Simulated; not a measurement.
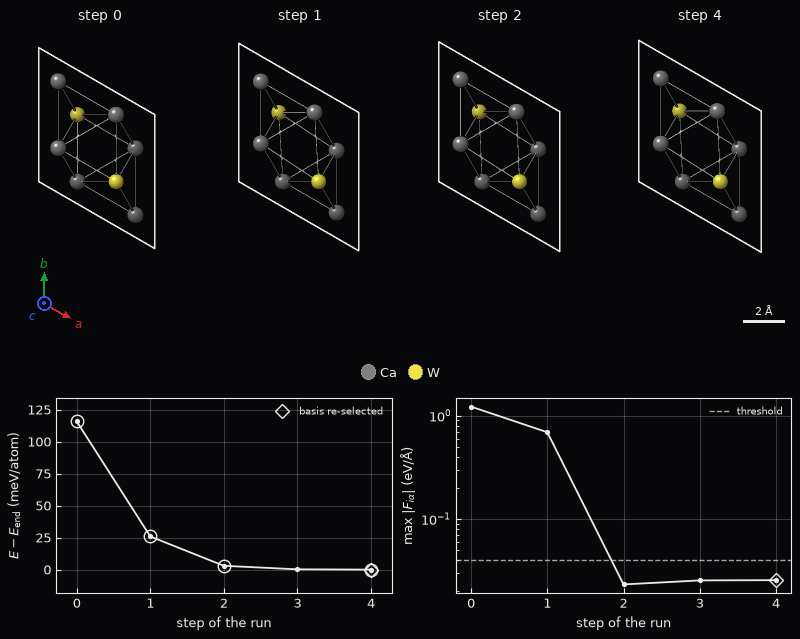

Frames of a relaxation of crystalline Ca3W (built on the Ni3Sn (D0_19)_194 type) (coarse preliminary run), marked on the history of the run. The picture is a ball-and-stick view of the cell of the calculation, seen along the c axis.

Case: Ni3Sn (D0_19) type (P6_3/mmc, No. 194).

Theory: DFT PBE, scalar-relativistic, plane waves, PAW. Settings: plane-wave cutoff 420 eV; k-point mesh 3 × 3 × 4; occupations gaussian; smearing width 0.1 eV; no spin polarisation; cell and atoms relaxed; force threshold 0.04 eV/Å; at most 70 steps.

> What happens along the run?

The energy falls by 116 meV per atom in 3 accepted moves (4 points after the start). Largest force component: 1.2 eV/Å at the start, 0.026 eV/Å at the end. Pressure: 5.02 GPa at the start and 0.13 GPa at the end. The SCF was repeated once at an unchanged geometry on a basis and grid sized afresh for the cell, which shifted the energy by 0.2 meV per atom at most. The largest moves relative to the cell, 0.15 Å, are those of Ca atoms. W stays in place. Cell: a = b 6.648 → 7.013 Å (+5.5 %), c 5.336 → 5.401 Å (+1.2 %). Volume +12.6 %. Among the contacts that change: Ca–Ca 3.330 → 3.772 Å, Ca–W 3.324 → 3.510 Å, Ca–Ca 3.289 → 3.469 Å, Ca–Ca 3.317 → 3.240 Å. The space group stays P6_3/mmc (No. 194). From step 0 to 1: Ca atoms move most (0.20 Å), volume +10.4 %, energy −89.9 meV per atom. From step 1 to 2: Ca atoms move most (0.06 Å), volume +0.7 %, energy −22.9 meV per atom. From step 2 to 4: volume +1.3 %, energy −3.0 meV per atom.

| step | E − E(0), meV/atom | largest force component, eV/Å | pressure, GPa | volume, Å³/atom | note |
| --- | --- | --- | --- | --- | --- |
| 0 | 0.00 | 1.2241 | 5.02 | 25.525 |  |
| 1 | -89.92 | 0.6925 | 1.14 | 28.169 |  |
| 2 | -112.83 | 0.0234 | 0.59 | 28.375 |  |
| 3 | -115.58 | 0.0256 | 0.13 | 28.752 |  |
| 4 | -115.82 | 0.0257 | 0.13 | 28.752 | same geometry, new basis |

Timing: the PBE cell relaxation behind this (8 atoms in its input) took 42 s on one thread of Intel Xeon Platinum 8259CL (Skylake/Cascade Lake), with a peak memory of 0.55 GiB. Launch command: `dft run input.yaml --threads 1 --pin off --max-ram 2560MiB --backend cpu --events-out ev --progress --plain --runs-dir out`. The host was shared, so the time is rough. The program was a development build.
